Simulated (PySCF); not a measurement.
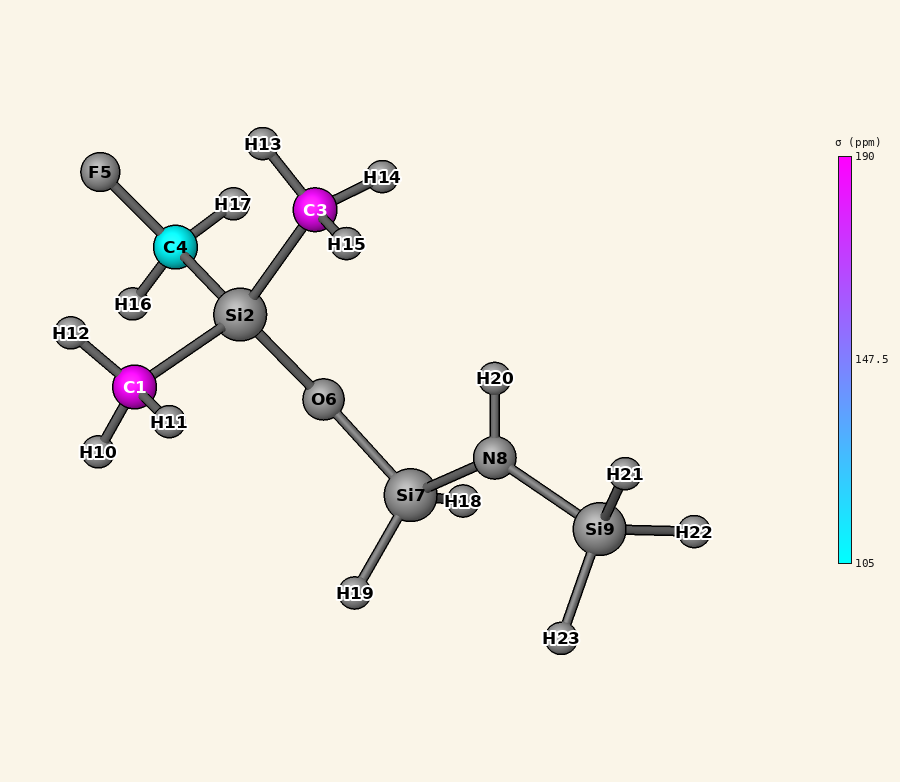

Atoms are coloured by their isotropic NMR shieldings (C only, the others grey). Computed geometry: GFN2-xTB optimisation. No frequency run is at hand to confirm it as a minimum. Properties computed with GIAO PBE0/pcSseg-1 NMR shielding, non-relativistic, gas phase (PySCF 2.14.0).

Give the isotropic NMR shieldings of the C atoms atom by atom.

```csv
atom,σ (ppm)
C1,188.1
C3,186.6
C4,106.0
```

The geometry is semi-empirical. Around Si such bond lengths and angles can be off by a tenth of an ångström or more and by several degrees, and values that hang on the shape move with them.

Time and hardware: the PBE0/pcSseg-1 NMR shielding run behind this (23 atoms in its input) needed 54 s of wall time on one thread (processor not recorded).
